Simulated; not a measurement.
# RbNaP3: one candidate structure

Where does RbNaP3 go from the start given, rhombohedral perovskite type (R-3c, No. 167)?

Program: an electronic-structure code. Level of theory: DFT PBE, scalar-relativistic, plane waves, PAW. These are calculated values, not measurements.

### 1 The system as given

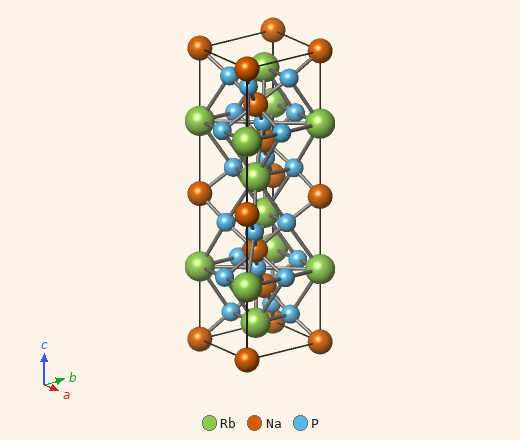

The starting structure, seen slightly off an axis (rubidium green, sodium orange, phosphorus blue). Atoms on the faces are drawn again on the opposite ones. The cell drawn here is the conventional one.

As a file:

```
Rb Na P
1.0
     3.17795    1.83479    5.17800
    -3.17795    1.83479    5.17800
     0.00000   -3.66958    5.17800
Rb Na P
2 2 6
Direct
  0.75000 0.75000 0.75000
  0.25000 0.25000 0.25000
  0.50000 0.50000 0.50000
  0.00000 0.00000 0.00000
  0.22500 0.27500 0.75000
  0.27500 0.75000 0.22500
  0.77500 0.72500 0.25000
  0.25000 0.77500 0.72500
  0.72500 0.25000 0.77500
  0.75000 0.22500 0.27500
```

### 2 Quick check of gap, pressure and forces

input.yaml reads:

```yaml
crystal:
  lattice:
    - [3.1779496903, 1.8347901092, 5.1780026049]
    - [-3.1779496903, 1.8347901092, 5.1780026049]
    - [0.0, -3.6695802184, 5.1780026049]
  atoms:
    - { symbol: Rb, position: [0.75, 0.75, 0.75] }
    - { symbol: Rb, position: [0.25, 0.25, 0.25] }
    - { symbol: Na, position: [0.5, 0.5, 0.5] }
    - { symbol: Na, position: [0.0, 0.0, 0.0] }
    - { symbol: P, position: [0.225, 0.275, 0.75] }
    - { symbol: P, position: [0.275, 0.75, 0.225] }
    - { symbol: P, position: [0.775, 0.725, 0.25] }
    - { symbol: P, position: [0.25, 0.775, 0.725] }
    - { symbol: P, position: [0.725, 0.25, 0.775] }
    - { symbol: P, position: [0.75, 0.225, 0.275] }
basis:
  ecutwfc: 420
kpoints:
  mp_grid: { grid: [6, 6, 6] }
hamiltonian:
  xc: pbe
scf:
  occupations: { method: gaussian, width: 0.1 }
  lower_state_search: "off"
output:
  forces: true
  stress: true
  eigenvalues: true
```

The run is started by

```sh
$ dft run input.yaml --threads 1 --pin off --max-ram 2560MiB --backend cpu --events-out ev --progress --plain --runs-dir out
```

The program printed, cut to the lines that bear on the results:

```text
Warning: RAYON_NUM_THREADS=1 ignored (pool sized by the plan → 1); use --threads N
[...]
Pseudopotentials: kind: paw
Pseudopotential: Rb, paw, valence charge 9, recommended cutoff 420 eV (normal), Rb.paw
Pseudopotential: Na, paw, valence charge 9, recommended cutoff 420 eV (normal), Na.paw
Pseudopotential: P, paw, valence charge 5, recommended cutoff 420 eV (normal), P.paw
Functional definition: PBE
[...]
Crystal: 10 atoms, lattice volume = 181.154 Å³
Basis set: ecut = 420 eV, 3527 PW (Γ), exchange–correlation on 90×90×90 points (8 copies of the dense FFT grid, shifted against one another)
Bands: 43, of which v1, the nominal top of the filled ones, is band 33 counted from 1 (32 counted from 0)
Symmetry: 12 space group operations
[...]
Entropy (-TS):   -0.016621 eV (-1.662 meV/atom)
Fermi energy:    8.000575 eV
[...]
--- Forces (eV/Å), atoms counted from 1 ---
  atom   1  Rb     0.00000000    -0.00000000    -0.00000000
  atom   2  Rb    -0.00000000     0.00000000     0.00000000
  atom   3  Na     0.00000000     0.00000000     0.00000000
  atom   4  Na     0.00000000     0.00000000    -0.00000000
  atom   5  P      0.32645624     0.00000000     0.00000000
  atom   6  P     -0.16322812    -0.28271940    -0.00000000
  atom   7  P     -0.32645624    -0.00000000    -0.00000000
  atom   8  P      0.16322812    -0.28271940    -0.00000000
[...]
--- Stress (GPa, compression-positive) ---
       23.825500       0.000000       0.000000
        0.000000      23.825500      -0.000000
        0.000000      -0.000000      22.865657
  P = ⅓ Tr σ = 23.5056 GPa (235.056 kbar)
--- Band table (eV; the first three rows and the last of 32) ---
[...]
```

Wall time 12 s (1 thread of Arm Neoverse V2, shared host); peak memory 0.5 GiB.

From the probe: pressure 23.5 GPa, largest force 0.33 eV/Å, gap on this mesh none (metal). Stress or forces are large, so a loose relaxation on a coarse mesh comes first.

[end of part 1 of 4]
